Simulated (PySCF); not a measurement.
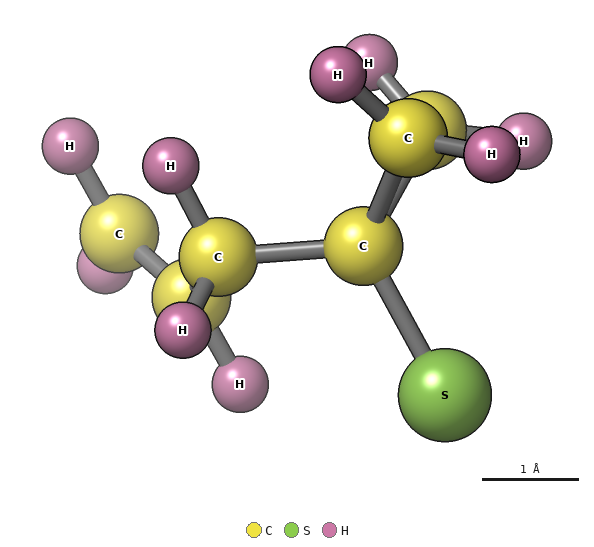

Figure 1. The input geometry (ball-and-stick view, seen at a tilt). Bond lengths as drawn: C–C 1.32 to 1.53 Å, C–H 1.08 to 1.10 Å and C–S 1.77 Å.

## Run report: C6H9S (charge −1), excited-state calculation

C6H9S, charge −1, SMILES C=CCC1([S-])CC1, computed with TDDFT BP86/def2-SVPD, vertical, gas phase, core orbitals frozen in the response (PySCF 2.14.0).

The geometry comes from this level: GFN2-xTB. It belongs to a series of runs on one base structure; here: BP86/def2-SVPD; 1 states.

Input file:
```
{"job": {"kind": "uv", "xc": "BP86", "basis": "def2-SVPD", "nstates": 1, "ntriplets": 0, "tda": false}, "charge": -1, "multiplicity": 1}
C      2.423389    -0.240339     0.810542
C      1.551203    -0.592718    -0.118599
C      0.558478     0.313627    -0.752559
C     -0.854226    -0.244124    -0.554578
S     -1.206683    -1.694617    -1.511100
C     -1.441342    -0.088414     0.823723
C     -1.942940     0.768227    -0.306414
H      2.501803     0.778684     1.162329
H      3.101393    -0.947764     1.263464
H      1.481354    -1.620213    -0.451382
H      0.638133     1.325932    -0.337346
H      0.742959     0.359466    -1.831148
H     -0.845772     0.383261     1.598091
H     -2.091541    -0.871224     1.188524
H     -1.697226     1.825630    -0.294453
H     -2.926582     0.553528    -0.700507
```

The first line tells a small driver script what to run in PySCF; the rest is the geometry in Å.

Command:
```bash
OMP_NUM_THREADS=1 python <driver script> task.json out
```

What the program printed:
```
coarse grid: 13720 points
cycle   1  E = -631.7252739045  dE =  6.157e-01  |g| = 6.699e-01  |ddm| = 7.334e+00
cycle   2  E = -630.0228955872  dE =  1.702e+00  |g| = 1.830e+00  |ddm| = 2.145e+02
cycle   3  E = -631.7882574588  dE = -1.765e+00  |g| = 5.487e-01  |ddm| = 2.147e+02
cycle   4  E = -631.8849631853  dE = -9.671e-02  |g| = 1.173e-01  |ddm| = 1.374e+00
cycle   5  E = -631.8842401088  dE =  7.231e-04  |g| = 1.493e-01  |ddm| = 7.405e-01
cycle   6  E = -631.8901208331  dE = -5.881e-03  |g| = 2.950e-02  |ddm| = 3.046e-01
cycle   7  E = -631.8903565904  dE = -2.358e-04  |g| = 1.080e-02  |ddm| = 1.086e-01
cycle   8  E = -631.8903860274  dE = -2.944e-05  |g| = 2.912e-03  |ddm| = 3.372e-02
cycle   9  E = -631.8903882154  dE = -2.188e-06  |g| = 9.545e-04  |ddm| = 1.026e-02
final grid: 127344 points
cycle  10  E = -631.9880137330  dE = -7.781e-05  |g| = 6.514e-03  |ddm| = 3.245e-01
cycle  11  E = -631.9879859021  dE =  2.783e-05  |g| = 1.181e-02  |ddm| = 3.445e-02
cycle  12  E = -631.9880239349  dE = -3.803e-05  |g| = 1.654e-03  |ddm| = 2.570e-02
cycle  13  E = -631.9880246473  dE = -7.124e-07  |g| = 4.669e-04  |ddm| = 4.553e-03
cycle  14  E = -631.9880246951  dE = -4.782e-08  |g| = 2.208e-04  |ddm| = 1.602e-03
cycle  15  E = -631.9880247086  dE = -1.348e-08  |g| = 5.878e-05  |ddm| = 5.288e-04
cycle  16  E = -631.9880247095  dE = -9.144e-10  |g| = 1.393e-05  |ddm| = 1.507e-04
```

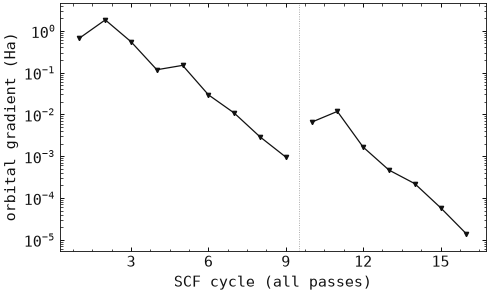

Figure 2. Convergence of the self-consistent field: orbital gradient against the SCF cycle. The dotted line marks the change from a coarse to the final integration grid. The first 9 cycles use a coarse grid, the final grid takes over at cycle 10, and the field converges after 16 cycles in all.

```
converged SCF energy = -631.9880247095

Static polarisability (au): isotropic 123.284, principal 106.167 122.459 141.227

Singlet excitations
state   eV       nm        f      main configurations
  1   2.1139    586.5   0.00039   H->L 1.00
```

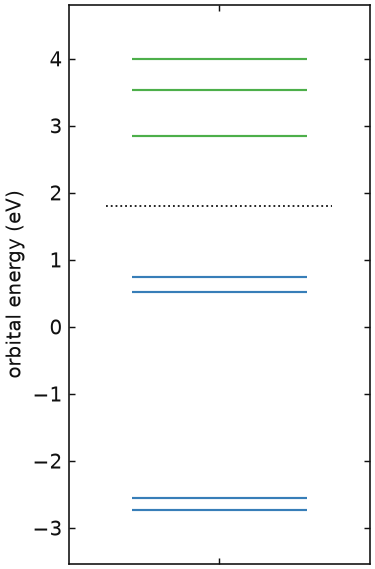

Figure 3. Orbital energies near the frontier; the dotted line parts filled from empty levels, and levels within 0.02 eV of each other stand side by side. Highest filled 0.75 eV, lowest empty 2.85 eV, 2.10 eV apart.

Summary:

- outcome: converged
- total energy: −631.988025 hartree
- HOMO: 0.75 eV
- LUMO: 2.85 eV
- mean polarisability: 123.28 a.u.
- lowest excitation: 2.11 eV
- hardware: 1 CPU thread, shared host
- wall time: 92 s
- peak memory: 0.85 GiB

Notes:

Settings chosen away from the usual ones: BP86/def2-SVPD; 1 states. The highest filled orbital lies above zero: either the extra electron isn't bound at this level, or the self-interaction error of the functional lifts the level.
